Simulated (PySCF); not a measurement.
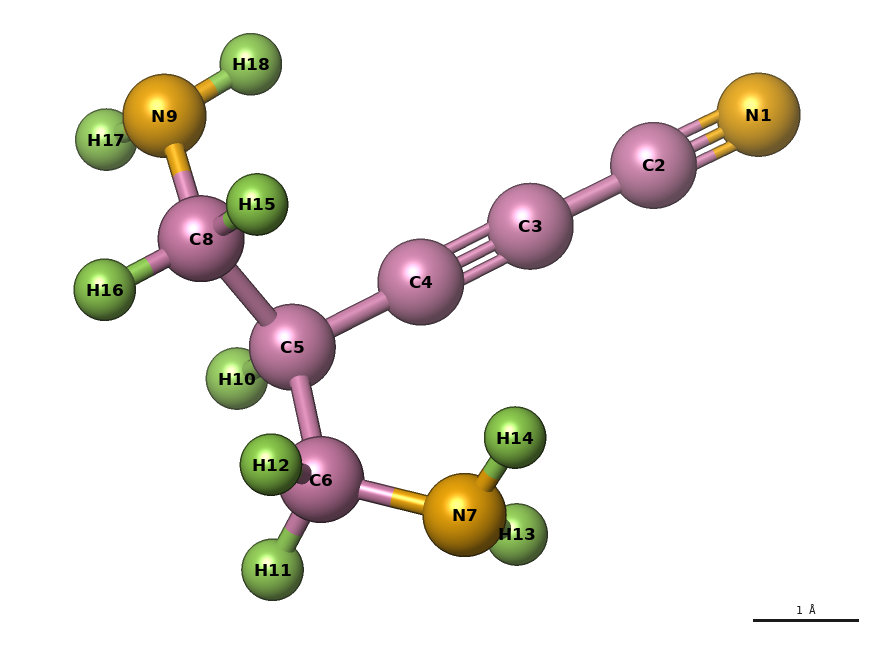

Geometry: an image of a reaction path computed with GFN2-xTB, not a minimum.

List the bonds and their lengths. Leave out bonds to hydrogen.

```csv
bond,length (Å),order
N1–C2,1.149,triple
C2–C3,1.360,single
C3–C4,1.209,triple
C4–C5,1.438,single
C5–C6,1.569,single
C5–C8,1.556,single
C6–N7,1.443,single
C8–N9,1.443,single
```

Timing: the PBE0/pcSseg-1 NMR shielding run behind this (18 atoms in its input) took 42 s on one thread of Intel Xeon Platinum 8259CL, with a peak memory of 0.89 GiB. The host was shared with other jobs, which can slow a run.
